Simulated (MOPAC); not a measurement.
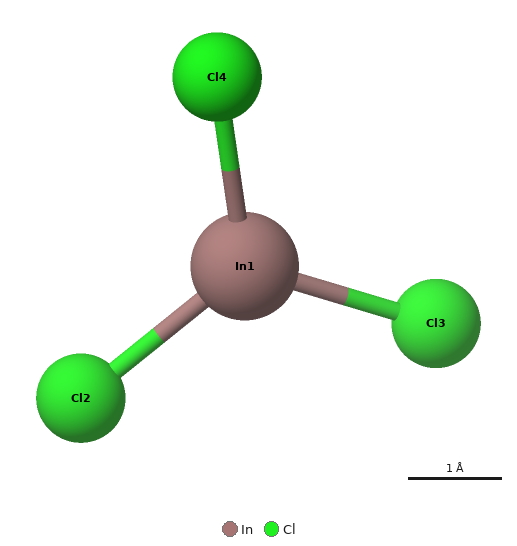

*The structure as given in the input (ball-and-stick view, seen at a tilt; atoms are numbered from 1 in the order of the input). Sticks mark near contacts.*

Optimise calculation of InCl$_{3}$

The run: optimise calculation of InCl$_{3}$. Method and program: PM6-D3H4X, closed shell, dispersion D3H4X, COSMO solvent acetonitrile (MOPAC 23.2.5).

The run did not end well. The geometry comes from this level: GFN2-xTB.

The input (job.mop):
```
gnorm=0.05 itry=5 eps=35.7 cycles=30 pl lbfgs pm6-d3h4x threads=1 aux(precision=6)
InCl3, PM6-D3H4X
[Cl][In]([Cl])[Cl]
In    0.000000  0    0.000000  0    0.000000  0   0   0   0
Cl    2.296265  1    0.000000  0    0.000000  0   1   0   0
Cl    2.296191  1  119.997810  1    0.000000  0   1   2   0
Cl    2.296133  1  120.002800  1  179.993100  1   1   3   2
```

Hardware: 1 thread of Arm Neoverse N1, 90 GiB of memory available, shared host.

Command:
```bash
mopac job.mop
```

What the program printed:
```
MOPAC v23.2.5
PM6-D3H4X CALCULATION RESULTS

 *  PM6-D3H4   - CORRECT DISPERSION AND HYDROGEN BOND TERMS USING THE D3H4 METHOD
 *  EPS=35.7   - USE COSMO IMPLICIT SOLVATION MODEL
 *  LBFGS      - USE THE LBFGS GEOMETRY OPTIMIZER
 *  THREADS=1  - MULTI-THREADING NOT USED
 *  CYCLES=    - DO A MAXIMUM OF 30 STEPS
 *  GNORM      - EXIT WHEN GRADIENT NORM DROPS BELOW 0.050
 *  ITRY=      - DO A MAXIMUM OF     5 ITERATIONS FOR SCF
 *  AUX        - OUTPUT AUXILIARY INFORMATION
 *  PL         - MONITOR CONVERGENCE IN DENSITY MATRIX
gnorm=0.05 itry=5 eps=35.7 cycles=30 pl lbfgs pm6-d3h4x threads=1 aux(precision=6)
 InCl3, PM6-D3H4X
 [Cl][In]([Cl])[Cl]
  ATOM    CHEMICAL      BOND LENGTH      BOND ANGLE     TWIST ANGLE
 NUMBER    SYMBOL       (ANGSTROMS)      (DEGREES)       (DEGREES)
   (I)                     NA:I           NB:NA:I       NC:NB:NA:I       NA    NB    NC
     1      In          0.00000000       0.0000000       0.0000000        0     0     0
     2      Cl          2.29626500  *    0.0000000       0.0000000        1     0     0
     3      Cl          2.29619100  *  119.9978100  *    0.0000000        1     2     0
     4      Cl          2.29613300  *  120.0028000  *  179.9931000  *     1     3     2

          CARTESIAN COORDINATES

    NO.       ATOM           X           Y           Z

     1        In          0.0000      0.0000      0.0000
     2        Cl          2.2963      0.0000      0.0000
     3        Cl         -1.1480      1.9886      0.0000
     4        Cl         -1.1480     -1.9885      0.0002

           Empirical Formula: In Cl3  =     4 atoms

      MOLECULAR POINT GROUP   :   D3h

      RHF CALCULATION, NO. OF DOUBLY OCCUPIED LEVELS = 12

          Geometry optimization using L-BFGS

 ALL CONVERGERS ARE NOW FORCED ON
 SHIFT=10, PULAY ON, CAMP-KING ON
 AND ITERATION COUNTER RESET

 ITERATION   1 PLS= 0.100E+01 0.000E+00 ENERGY     1034.872674 DELTAE  934.8726742
 ITERATION   2 PLS= 0.112E+01 0.000E+00 ENERGY       23.561473 DELTAE-1011.3112009
 ITERATION   3 PLS= 0.300E+00 0.000E+00 ENERGY      -62.800027 DELTAE  -86.3615007
 ITERATION   4 PLS= 0.137E+00 0.000E+00 ENERGY      -98.214781 DELTAE  -35.4147536

          """""""""""""UNABLE TO ACHIEVE SELF-CONSISTENCE

          DELTAE=  -0.3541E+02     DELTAP=   0.1390E-01

 -------------------------------------------------------------------------------
 gnorm=0.05 itry=5 eps=35.7 cycles=30 pl lbfgs pm6-d3h4x threads=1 aux(precision=6)
 InCl3, PM6-D3H4X
 [Cl][In]([Cl])[Cl]

     A FAILURE HAS OCCURRED, TREAT RESULTS WITH CAUTION!!
      ++++----**** FAILED TO ACHIEVE SCF. ****----++++

                              PM6-D3H4X CALCULATION

 FOR SOME REASON THE SCF CALCULATION FAILED.

 THE RESULTS WOULD BE MEANINGLESS, SO WILL NOT BE PRINTED.
 TRY TO FIND THE REASON FOR THE FAILURE BY USING 'PL'.

 CHECK YOUR GEOMETRY AND ALSO TRY USING SHIFT OR PULAY.

 CLOSED-SHELL ORGANIC MOLECULES SHOULD HAVE GOOD SCF CONVERGENCE,
 CHECK THEIR TOTAL CHARGE WITH THE 'LEWIS' KEYWORD,
 AND CHECK THEIR PROTONATION WITH THE 'ADD-H' KEYWORD.

  ATOM    CHEMICAL      BOND LENGTH      BOND ANGLE     TWIST ANGLE
 NUMBER    SYMBOL       (ANGSTROMS)      (DEGREES)       (DEGREES)
   (I)                     NA:I           NB:NA:I       NC:NB:NA:I       NA    NB    NC
     1      In          0.00000000       0.0000000       0.0000000        0     0     0
     2      Cl          2.29626500  *    0.0000000       0.0000000        1     0     0
     3      Cl          2.29619100  *  119.9978100  *    0.0000000        1     2     0
     4      Cl          2.29613300  *  120.0028000  *  179.9931000  *     1     3     2

          THE SCF CALCULATION FAILED.

          UNABLE TO ACHIEVE SELF-CONSISTENCE

 *                                                                            *
 *     Error and normal termination messages reported in this calculation     *
 *                                                                            *
 * THE SCF CALCULATION FAILED.                                                *
 * UNABLE TO ACHIEVE SELF-CONSISTENCE                                         *
 * JOB ENDED NORMALLY                                                         *
 *                                                                            *

 TOTAL JOB TIME:             0.02 SECONDS

 == MOPAC DONE ==
```

Outcome:

- outcome: not converged
- basis functions: 31
- peak memory: 0.11 GiB

What went wrong:

Some settings of this run were drawn to be unusual or wrong. The run did not converge. Its last values are not results. Notes on the run: THE SCF CALCULATION FAILED; UNABLE TO ACHIEVE SELF-CONSISTENCE; A FAILURE HAS OCCURRED, TREAT RESULTS WITH CAUTION!!.
